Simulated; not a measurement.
**CH2ClGaS: density, localisation and related maps**

```yaml
atoms:
  - { symbol: Cl, position_ang: [0.9320, -2.0816, 0.6699] }
  - { symbol: Ga, position_ang: [-0.0813, -2.2291, -1.3573] }
  - { symbol: C, position_ang: [-0.1546, 1.0927, 0.2651] }
  - { symbol: S, position_ang: [-0.7962, 0.6847, -1.1447] }
  - { symbol: H, position_ang: [-0.2313, 2.1108, 0.6438] }
  - { symbol: H, position_ang: [0.3735, 0.3587, 0.8770] }
```

Geometry: PBE0-D4/def2-TZVP; at this geometry the atoms fall into two loosely joined parts.

Method: RKS PBE0-D4/def2-TZVPP.

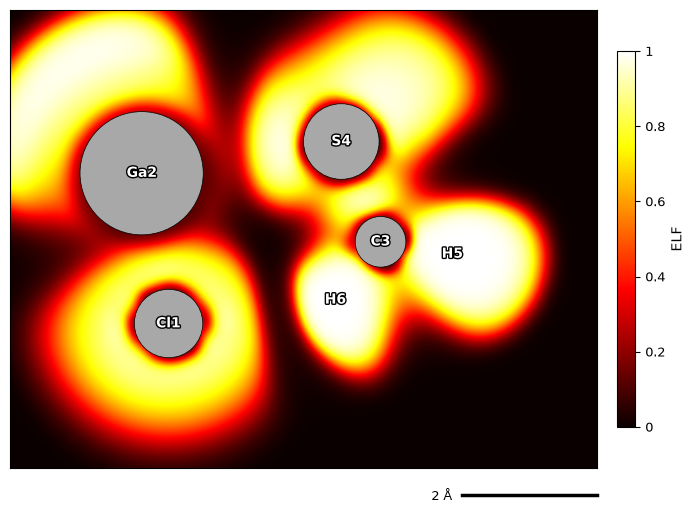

Figure 1. ELF on the molecular plane. Grey discs cover the atomic cores.

**What do the fields say about this system?**

- The plane passes through Cl, Ga, C, S and H nuclei.
- C–S (1.60 Å): the ELF peaks at about 0.90 between the atoms (localised, covalent bonding).
- Ga–Cl (2.27 Å): the ELF peaks at about 0.85 in the valence shell of Cl, 0.9 Å from its nucleus, and is about 0.50 at the midpoint.
- C–H (1.09 Å): the ELF climbs to about 1 towards the hydrogen, as it does in any bond to H: a covalent bond by its length.
- The ELF also peaks beside Cl1 and S4, away from the bonds: lone-pair regions.

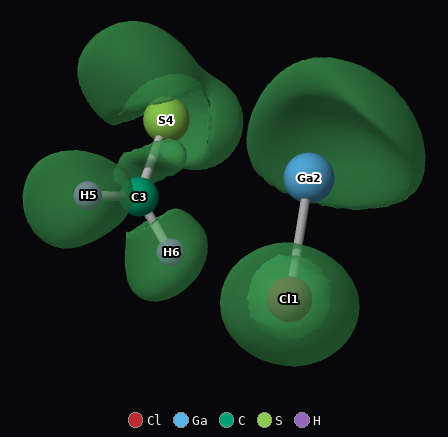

Figure 2. Isosurface of the ELF at 0.8 (green), seen at an oblique angle. Core shells and regions of very low density are left out.

**Identify the bonds, lone pairs and shells in this picture.**

The ELF exceeds this value in one region between bonded C–S atoms (shared pairs), two regions around hydrogen nuclei, one lobe on Ga, pointing away from the bonds (lone pairs), one lobe on S, pointing away from the bonds (lone pairs, which may merge into one lobe) and one region wrapped around Cl (its valence shell).

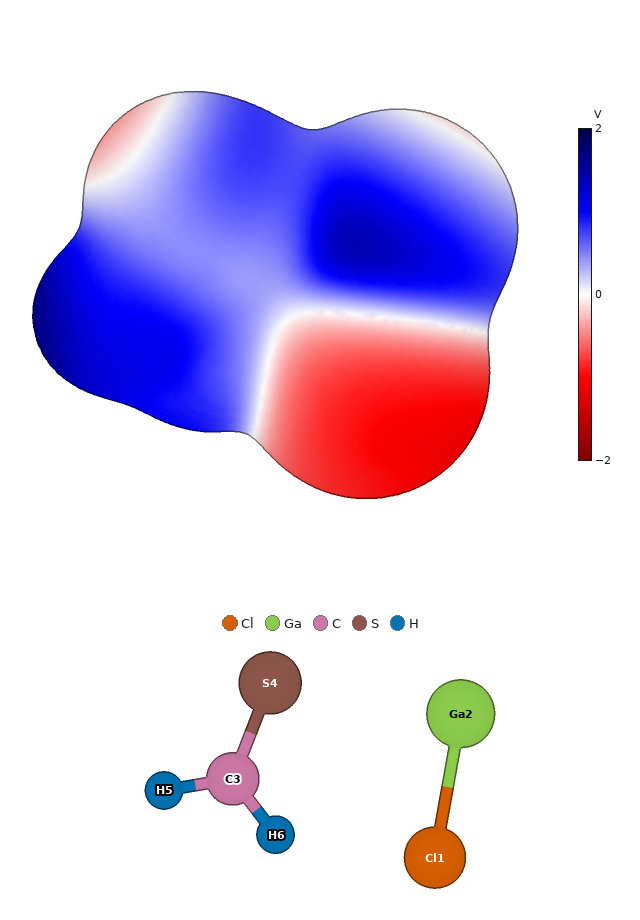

Figure 3. The electrostatic potential painted on the density surface at 0.002 e/bohr³, seen across its widest extent; red is negative and blue positive. The bare structure is drawn below in the same view.

**Where is the surface potential most negative and most positive?**

The most negative region (about −1.1 V) lies over Cl1, the most positive (about +1.7 V) over H5.

Run time: the PBE0-D4/def2-TZVPP single point behind this (6 atoms in its input) needed 3.8 s (wall time) on 2 threads of Intel Xeon Platinum 8223CL. Command: `dft run in.yaml --threads 2 --pin off --events-out ev --progress --plain --max-ram 4352MiB`. The host was shared with other jobs. The program was a development build.
